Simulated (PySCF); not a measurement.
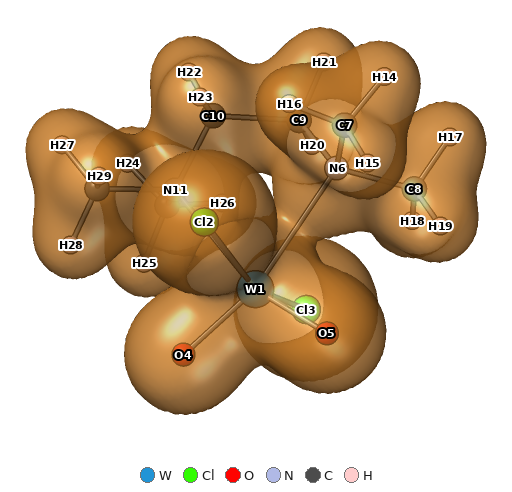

C6H16Cl2N2O2W (WCl2O2(tmeda)). Isosurface of the electron density at 0.2 e/Å³ (orange), seen at a tilt.

Geometry: PBE0-D3(BJ)/def2-SVP; core potentials replace the inner electrons of W.

Computed with PySCF 2.14.0, wB97X-D/def2-SVPD, SCF density, gas phase, scalar-relativistic core potentials on the heavy atoms.

```xyz
29

W    -1.3959   -1.4090   -0.0076
Cl   -1.1208   -1.0825    2.3156
Cl   -1.0588   -1.1135   -2.3275
O    -3.0826   -1.1837   -0.0430
O    -1.1452   -3.0924    0.0142
N     1.1260   -1.0124   -0.0065
C     1.7732   -1.3002    1.2804
C     1.7592   -1.8876   -1.0043
C     1.3186    0.3995   -0.3702
C     0.3799    1.3232    0.3833
N    -1.0278    1.1167    0.0096
C    -1.3148    1.7698   -1.2749
C    -1.9157    1.7349    1.0057
H     2.8689   -1.1901    1.1819
H     1.5403   -2.3280    1.5867
H     1.4100   -0.6319    2.0668
H     2.8494   -1.7079   -1.0359
H     1.3278   -1.7095   -1.9946
H     1.5745   -2.9345   -0.7303
H     1.1474    0.4915   -1.4523
H     2.3659    0.7029   -0.1817
H     0.6723    2.3749    0.2026
H     0.4671    1.1469    1.4650
H    -1.2203    2.8660   -1.1668
H    -2.3369    1.5254   -1.5907
H    -0.6356    1.4218   -2.0587
H    -1.7496    2.8271    1.0426
H    -2.9591    1.5385    0.7259
H    -1.7369    1.3020    1.9952
```

Question: What does this surface tell about the bonding?

Answer: At this value the surface is in one piece. It bridges the sampled C–N (1.47 Å), C–C (1.52 Å), W–O (1.70 Å) and W–Cl (2.36 Å) contacts, where the density stays above the isovalue. On the grid the lowest density along these lines, outside the cores, is 1.8 e/Å³ (C–N, 1.47 Å), 1.7 e/Å³ (C–C, 1.52 Å), 1.8 e/Å³ (W–O, 1.70 Å) and 0.59 e/Å³ (W–Cl, 2.36 Å).

The TDDFT wB97X-D/def2-SVPD run behind this (29 atoms in its input) took 3.2 min (wall time) on 2 threads of Intel Xeon 6975P-C, with a peak memory of 3.9 GiB. The host was shared with other jobs, which can slow a run.
